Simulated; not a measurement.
**Mg(0001) + 1 ML Br (hollow) / vacuum / Mg(0001) under bias**

Wanted: I(V), the biased transmission and the potential profile of Mg(0001) + 1 ML Br (hollow) / vacuum / Mg(0001).

Method: plane-wave DFT, PBE, PAW files; relaxation of a short slab with its outermost layers held, in the first sound run; inputs show where later runs differ.

## (1) Set-up

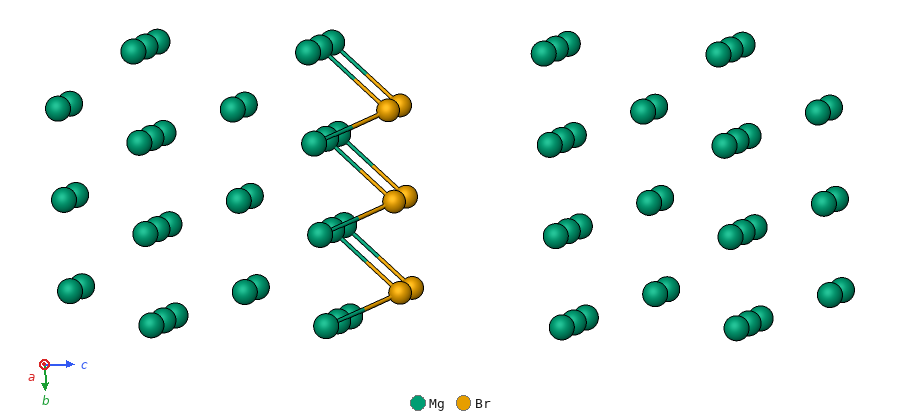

Start, viewed from the side, with the c axis across the page; magnesium teal, bromine orange. 2×3×1 cells are drawn. Bonds to atoms that aren't drawn are left out. Some periodic images of atoms are drawn too.

The cell holds 9 atoms: 8 Mg and 1 Br. Its edges and angles: a = 3.209 Å, b = 3.209 Å, c = 37.656 Å, α = 90.0°, β = 90.0°, γ = 120.0°. It derives from Mg. Vacuum lies along c.

## (2) Relaxing the junction's middle

The distances at the junction aren't known in advance. A short slab of four layers a side finds them cheaply; its lowest layers are held, and so are the top ones, which fixes the distance between the electrodes.

Contents of input.yaml:

```yaml
crystal:
  lattice:
    - [3.20927, 0.0, 0.0]
    - [-1.604635, 2.7793093476, 0.0]
    - [0.0, 0.0, 37.6558068573]
  atoms:
    - { symbol: Mg, position: [0.3333333333, 0.6666666667, 0.1593379747] }
    - { symbol: Mg, position: [0.0, 0.0, 0.2285215938] }
    - { symbol: Mg, position: [0.3333333333, 0.6666666667, 0.297705213] }
    - { symbol: Mg, position: [0.0, 0.0, 0.3668888321] }
    - { symbol: Br, position: [0.3333333333, 0.6666666667, 0.420660535] }
    - { symbol: Mg, position: [0.0, 0.0, 0.5534421805] }
    - { symbol: Mg, position: [0.3333333333, 0.6666666667, 0.6226257997] }
    - { symbol: Mg, position: [0.0, 0.0, 0.6918094188] }
    - { symbol: Mg, position: [0.3333333333, 0.6666666667, 0.760993038] }
kpoints:
  mp_grid: { grid: [9, 9, 1] }
hamiltonian:
  xc: pbe
scf:
  occupations: { method: fermi_dirac, width: 0.1 }
relax:
  f_tol: 0.03
  max_steps: 80
  constraints: [{ sites: [0, 1, 8, 7] }]
output:
  write_potential: true
  write_density: true
  volumetric_format: npy
```

Command:

```sh
> dft run input.yaml --threads 8 --pin off --max-ram 14336MiB --backend cpu --events-out ev --progress --plain --runs-dir out
```

Numbers of over 12 decimals in the logs are rounded to 6 here.

What it wrote:

```text
Engine: dft, x86_64-unknown-linux-gnu
Pseudopotentials: kind: paw
Pseudopotential: Mg, paw, valence charge 10, recommended cutoff 420 eV (normal), Mg.paw
Pseudopotential: Br, paw, valence charge 7, recommended cutoff 420 eV (normal), Br.paw
Functional definition: PBE
  parameter kappa = 0.804
  parameter beta = 0.066725
  exchange = pbe_x(kappa = kappa, mu = beta*pi^2/3)
  correlation = pbe_c(beta = beta)
Crystal: 9 atoms, lattice volume = 335.873 Å³
Basis set: ecut = 420 eV, 6653 PW (Γ), exchange–correlation on 48×48×512 points (8 copies of the dense FFT grid, shifted against one another)
Bands: 53, of which v1, the nominal top of the filled ones, is band 44 counted from 1 (43 counted from 0)
Symmetry: 6 space group operations
Space group: P3m1 (ITA 156), of the structure as read, at distance tolerance 7.0e-5 Å
k-points: 12 of 81 (time reversal used)
Non-local potential: Mg, projectors of the file, l = 0: 3, l = 1: 2, l = 2: 1
Non-local potential: Br, projectors of the file, l = 0: 2, l = 1: 2, l = 2: 2
PAW form: soft (Blöchl's): semilocal exchange-correlation on the pseudo side does not see the compensation charge
PAW one-centre angular grid: Mg, 110 points (default); XC on 64 Gauss nodes
PAW one-centre angular grid: Br, 110 points (default); XC on 64 Gauss nodes
Initial density: superposition of atomic densities (neutral atoms: chi_scale 0, normalization atom), corrected by the library's trained network
Initial wavefunctions: pseudopotential atomic-orbital guess
Functional: x = pbe(κ = 0.804, μ = 0.219515), c = pbe(β = 0.066725)
SCF iter   1: F=—  HF=-18174.429650 eV  |F-HF|=—  |Δ(HF+E_count)|=         —  Δρ=9.64e-3  dr2=7.53e1  ethr=1.77e-3  ⟨swp⟩=13.2  Hψ=3270  notcnv=0  defer=4
preconditioner: auto → LDOS  [metal: Δε(μ)=0.106 eV  Ē_g=5.227 eV  σ=0.100 eV  W_gap=0.26  n_scr=26 (ndim 8)  ℏωp=9.3 eV  f_vac=0.332  D(μ)=3.44/eV (n_scr^D=16)  β→1.0]
SCF iter   2: F=—  HF=-18173.702934 eV  |F-HF|=—  |Δ(HF+E_count)|=   7.27e-1  Δρ=5.20e-3  dr2=4.84e0  ethr=1.77e-3  ⟨swp⟩=2.9  Hψ=872  notcnv=0  defer=7
SCF iter   3: F=—  HF=-18173.625031 eV  |F-HF|=—  |Δ(HF+E_count)|=   7.79e-2  Δρ=8.13e-4  dr2=3.36e-2  ethr=1.77e-3  ⟨swp⟩=1.4  Hψ=707  notcnv=0  defer=6
SCF iter   4: F=—  HF=-18173.623235 eV  |F-HF|=—  |Δ(HF+E_count)|=   1.80e-3  Δρ=4.33e-4  dr2=4.00e-3  ethr=3.86e-5  ⟨swp⟩=2.2  Hψ=832  notcnv=0  defer=6
SCF iter   5: F=—  HF=-18173.622786 eV  |F-HF|=—  |Δ(HF+E_count)|=   4.48e-4  Δρ=1.46e-4  dr2=6.24e-4  ethr=4.60e-6  ⟨swp⟩=2.0  Hψ=766  notcnv=0  defer=6
SCF iter   6: F=—  HF=-18173.622743 eV  |F-HF|=—  |Δ(HF+E_count)|=   4.33e-5  Δρ=4.16e-5  dr2=1.06e-4  ethr=7.18e-7  ⟨swp⟩=2.0  Hψ=715  notcnv=0  defer=6
SCF iter   7: F=-18173.622739 eV  HF=-18173.622741 eV  |F-HF|=2.69e-6  |Δ(HF+E_count)|=   1.73e-6  Δρ=1.10e-5  dr2=3.42e-6  ethr=2.59e-8  ⟨swp⟩=10.8  Hψ=4616  notcnv=0
SCF 1 converged in 7 iterations: F = -18173.622739 eV  dr2 = 3.42e-6
  Residual-converged pass: ⟨swp⟩=1.0  Hψ=684  notcnv=0  max |occ|·‖R‖ = 7.0e-9 eV (tolerance 1.0e-8 eV)  dr2=3.42e-6  dr2_onsite=8.06e-9  max |Δocc| = 2.0e-11
  greatest PAW one-centre occupation: 1.000 electrons in one spin orbital (limit 2), on the Mg atom at site 2 (counted from 0), in its partial waves of l = 0
relax step   1: F+E_penalty+E_count = -18173.62273876 eV  Δ(F+E_penalty+E_count) = +0.000e0 eV  max|allowed force component| = 9.736e-1 eV/Å  Δτ_max = 0.0000 Å  (7 SCF iters, dr2 threshold 2.25e-5 eV, accepted)
Initial density: handed on by an earlier stage of this run
Initial wavefunctions: those handed on with the density
iter 1 solved again at ethr=3.38e-4 eV; its pass at ethr=3.10e-3 eV (dr2=2.94e-1 eV) is discarded
SCF iter   1: F=—  HF=-18173.811224 eV  |F-HF|=—  |Δ(HF+E_count)|=         —  Δρ=3.74e-3  dr2=2.64e-1  ethr=3.38e-4  ⟨swp⟩=1.3  Hψ=2270  notcnv=0  defer=6
preconditioner: auto → LDOS  [metal: Δε(μ)=0.075 eV  Ē_g=5.261 eV  σ=0.100 eV  W_gap=0.18  n_scr=26 (ndim 8)  ℏωp=9.3 eV  f_vac=0.338  D(μ)=4.11/eV (n_scr^D=16)  β→1.0]
SCF iter   2: F=—  HF=-18173.845292 eV  |F-HF|=—  |Δ(HF+E_count)|=   3.41e-2  Δρ=4.55e-3  dr2=4.74e-1  ethr=3.03e-4  ⟨swp⟩=3.3  Hψ=1035  notcnv=0  defer=6
SCF iter   3: F=—  HF=-18173.770877 eV  |F-HF|=—  |Δ(HF+E_count)|=   7.44e-2  Δρ=9.91e-4  dr2=2.73e-2  ethr=3.03e-4  ⟨swp⟩=2.0  Hψ=956  notcnv=0  defer=7
SCF iter   4: F=—  HF=-18173.767393 eV  |F-HF|=—  |Δ(HF+E_count)|=   3.48e-3  Δρ=1.37e-4  dr2=3.53e-4  ethr=3.14e-5  ⟨swp⟩=2.0  Hψ=714  notcnv=0  defer=7
SCF iter   5: F=-18173.767373 eV  HF=-18173.767379 eV  |F-HF|=5.77e-6  |Δ(HF+E_count)|=   1.45e-5  Δρ=2.80e-5  dr2=9.53e-6  ethr=6.81e-8  ⟨swp⟩=11.6  Hψ=5362  notcnv=0
SCF 2 converged in 5 iterations: F = -18173.767373 eV  dr2 = 9.53e-6
  greatest PAW one-centre occupation: 1.000 electrons in one spin orbital (limit 2), on the Mg atom at site 7 (counted from 0), in its partial waves of l = 0
relax step   2: F+E_penalty+E_count = -18173.76737292 eV  Δ(F+E_penalty+E_count) = -1.446e-1 eV  max|allowed force component| = 9.687e-2 eV/Å  Δτ_max = 0.1998 Å  (5 SCF iters, dr2 threshold 5.92e-5 eV, accepted)
SCF iter   1: F=—  HF=-18173.774376 eV  |F-HF|=—  |Δ(HF+E_count)|=         —  Δρ=1.52e-3  dr2=5.29e-2  ethr=1.35e-3  ⟨swp⟩=4.3  Hψ=1507  notcnv=0  defer=7
preconditioner: auto → LDOS  [metal: Δε(μ)=0.060 eV  Ē_g=5.351 eV  σ=0.100 eV  W_gap=0.15  n_scr=26 (ndim 8)  ℏωp=9.3 eV  f_vac=0.341  D(μ)=4.02/eV (n_scr^D=16)  β→1.0]
SCF iter   2: F=—  HF=-18173.775621 eV  |F-HF|=—  |Δ(HF+E_count)|=   1.24e-3  Δρ=1.07e-3  dr2=3.08e-2  ethr=6.08e-5  ⟨swp⟩=2.5  Hψ=882  notcnv=0  defer=7
SCF iter   3: F=—  HF=-18173.771908 eV  |F-HF|=—  |Δ(HF+E_count)|=   3.71e-3  Δρ=3.59e-4  dr2=2.09e-3  ethr=3.54e-5  ⟨swp⟩=2.0  Hψ=755  notcnv=0  defer=7
SCF iter   4: F=—  HF=-18173.771572 eV  |F-HF|=—  |Δ(HF+E_count)|=   3.36e-4  Δρ=5.59e-5  dr2=4.11e-5  ethr=2.40e-6  ⟨swp⟩=2.2  Hψ=761  notcnv=0  defer=7
SCF iter   5: F=—  HF=-18173.771598 eV  |F-HF|=—  |Δ(HF+E_count)|=   2.61e-5  Δρ=1.70e-5  dr2=5.93e-6  ethr=4.72e-8  ⟨swp⟩=2.0  Hψ=768  notcnv=0  defer=7
SCF iter   6: F=—  HF=-18173.771599 eV  |F-HF|=—  |Δ(HF+E_count)|=   2.89e-7  Δρ=3.03e-6  dr2=1.11e-7  ethr=6.81e-9  ⟨swp⟩=1.2  Hψ=632  notcnv=0  defer=7
SCF iter   7: F=-18173.771599 eV  HF=-18173.771599 eV  |F-HF|=2.14e-9  |Δ(HF+E_count)|=   7.01e-9  Δρ=6.80e-7  dr2=4.26e-9  ethr=1.15e-10  ⟨swp⟩=10.1  Hψ=4152  notcnv=0
SCF 3 converged in 7 iterations: F = -18173.771599 eV  dr2 = 4.26e-9
relax step   3: F+E_penalty+E_count = -18173.77159862 eV  Δ(F+E_penalty+E_count) = -4.226e-3 eV  max|allowed force component| = 2.380e-2 eV/Å  Δτ_max = 0.0942 Å  (7 SCF iters, accepted)
NSCF: frozen V_eff on 12 k-points
the band table was solved once a step of the walk had ended and its energy, with any forces and stress, was formed, with the checks that follow a solve (3104 applications of the Hamiltonian). They found nothing against the state; the energy, forces and stress were not computed again (output.eigenvalues in the input reference)
WARN: The output density's exchange-correlation potential varies sharply where the density is thin. Do not read a vacuum level from v_tot or v_xc, or from such a field of the output density. On a cell that repeats whose density bears no net charge and no dipole along the vacuum's axis use v_es (v_loc + v_h of the components); under efield.dipole_correction with no amplitude use v_es + v_field, which holds any externa [...]
SCF converged after 7 iterations
Free energy (F): -18173.771599 eV
Harris-Foulkes:  -18173.771599 eV  (|F-HF|=2.14e-9)
Internal energy: -18173.638780 eV  (E = F + TS)
E sigma→0 (E₀):  -18173.705189 eV
Entropy (-TS):   -0.132819 eV (-14.758 meV/atom)
Fermi energy:    2.169362 eV
--- Per-component energies (eV) ---
  E_band       = -3178.793598
  E_kinetic    = 734.937831
  E_local      = -58362.874177  (includes V_loc(G=0)·N_el)
  E_nonlocal   = 837.000742
  E_hartree    = 27124.229677
  E_xc         = -491.881156
  E_vxc        = -396.863047  (∫ρ·V_xc dr)
  E_paw        = -4587.699758  (= ΣΔE_a)
  E_vpaw       = -239.452431  (= ΣTr[D̂ρ^β])
  E_aug_tail   = -0.000024  (compensation charges beyond the density's cutoff)
  E_ewald      = 16572.648085
  E_smearing   = -0.132819  (= −TS)
  E_closure    = -0.000000  (closes the sum)
  Σ components = -18173.771599   (vs F -18173.771599, Δ=0.00e0)
--- Forces (eV/Å), atoms counted from 1 ---
  atom   1  Mg     0.00000000    -0.00000000    -0.02093750
  atom   2  Mg    -0.00000000     0.00000000     0.04584610
  atom   3  Mg    -0.00000000    -0.00000000    -0.02380206
  atom   4  Mg     0.00000000    -0.00000000     0.02043079
  atom   5  Br     0.00000000     0.00000000    -0.01229260
  atom   6  Mg     0.00000000     0.00000000    -0.00507959
  atom   7  Mg     0.00000000    -0.00000000     0.00641032
  atom   8  Mg     0.00000000     0.00000000    -0.05201209
  atom   9  Mg     0.00000000    -0.00000000     0.04142989
  max |Σ_I F_I| component: 6.75e-6 eV/Å
--- Band table (eV; the first three rows and the last of 12) ---
  k-point 0: bands = [... 40 lower, -0.5586, 0.4414, 1.2122, 1.4515, 1.4515, 2.7982, 3.4507, 4.8242, ... 5 higher]
  k-point 1: bands = [... 40 lower, -0.3229, 0.4408, 0.7104, 1.2509, 1.4366, 3.0302, 3.6740, 5.0636, ... 5 higher]
  k-point 2: bands = [... 40 lower, -0.6292, 0.3795, 0.7980, 1.3157, 2.1081, 3.6554, 4.3186, 5.6990, ... 5 higher]
  k-point 11: bands = [... 40 lower, 1.8773, 1.8802, 2.5165, 2.5441, 2.5678, 2.5714, 2.5829, 3.1762, ... 5 higher]
--- Relaxed structure (3 steps of the walk, 3 accepted, 0 SCFs on fresh bases) ---
  F+E_penalty+E_count = -18173.77159862 eV   max|allowed force component| = 2.380e-2 eV/Å
  atoms:
    - { symbol: Mg, position: [0.333333, 0.666667, 0.1593379747] }
    - { symbol: Mg, position: [0.0, -3.0839528462168923e-17, 0.2285215938] }
    - { symbol: Mg, position: [0.333333, 0.666667, 0.297293] }
    - { symbol: Mg, position: [0.0, -3.0839528462168923e-17, 0.365465] }
    - { symbol: Br, position: [0.333333, 0.666667, 0.412954] }
    - { symbol: Mg, position: [0.0, -3.0839528462168923e-17, 0.552995] }
    - { symbol: Mg, position: [0.333333, 0.666667, 0.623316] }
    - { symbol: Mg, position: [0.0, -3.0839528462168923e-17, 0.691809] }
    - { symbol: Mg, position: [0.333333, 0.666667, 0.760993038] }
```

It took 4.8 s on 8 threads of AMD EPYC 9R14 (Zen 4), shared host; peak memory 1.1 GiB; 34 s of CPU time.

This run has no spin polarisation although its electron count is odd.

The steps of the relaxation:

| step | energy less that of the first step (eV) | largest force component (eV/Å) |
| --- | --- | --- |
| 1 | 0.0000 | 0.9736 |
| 2 | -0.1446 | 0.0969 |
| 3 | -0.1489 | 0.0238 |

Forces are held to the 6 operations that the run works with; a distortion that breaks them can't arise in this run.

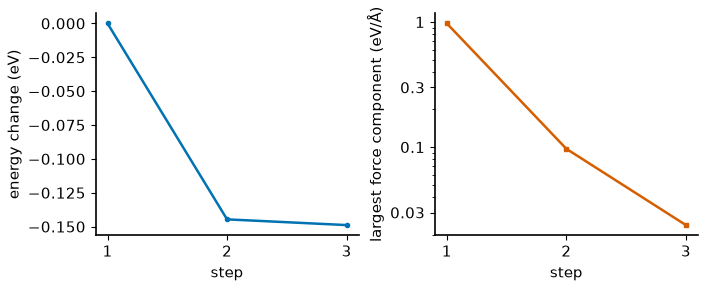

Energy and largest force along the relaxation.

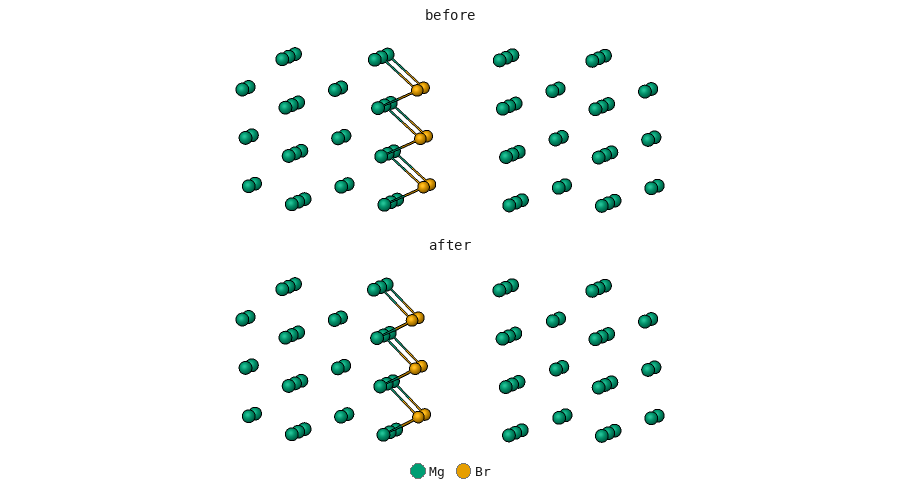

Before and after, at one scale. Bonds to atoms that aren't drawn are left out.

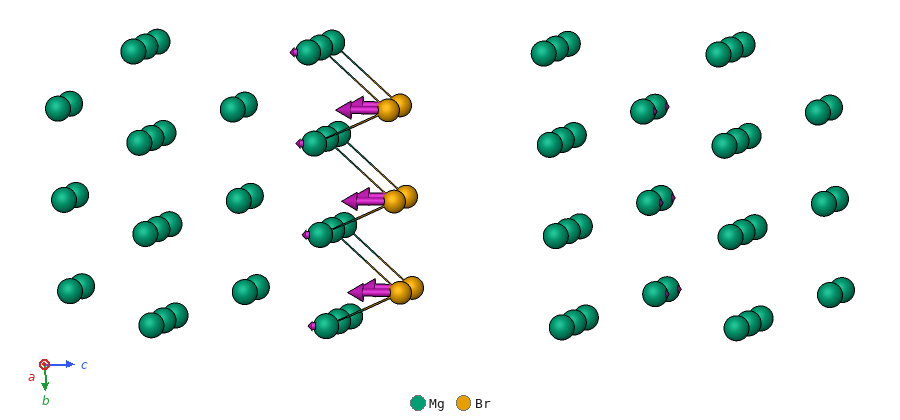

Displacements in the relaxation, exaggerated; the longest in the cell stands for 0.29 Å. Bonds to atoms that aren't drawn are left out. 2×3×1 cells are drawn. Some periodic images of atoms are drawn too.

The atoms that moved most (Å):

| atom | dx | dy | dz | length |
| --- | --- | --- | --- | --- |
| Br5 | 0.000 | 0.000 | -0.290 | 0.290 |
| Mg4 | 0.000 | 0.000 | -0.054 | 0.054 |
| Mg7 | 0.000 | 0.000 | 0.026 | 0.026 |
| Mg6 | 0.000 | 0.000 | -0.017 | 0.017 |
| Mg3 | 0.000 | 0.000 | -0.016 | 0.016 |

Numbers from this step:

```yaml
free_energy: -18173.7716 eV
energy_at_zero_smearing: -18173.7052 eV
fermi_energy: 2.169 eV
```

The largest force component on a free atom ends at 0.024 eV/Å, under the tolerance of 0.03, after 3 steps.

[end of part 1 of 2]

[Logs are printed without paths, hosts, clocks, repeated set-up lines and the standing remarks that a program may print on its own settings, such as how far it seeks lower states.]

[Hosts, paths, dates, database ids (printed as entryN), source tags and the programs' standing remarks are cut or masked in the printed files.]
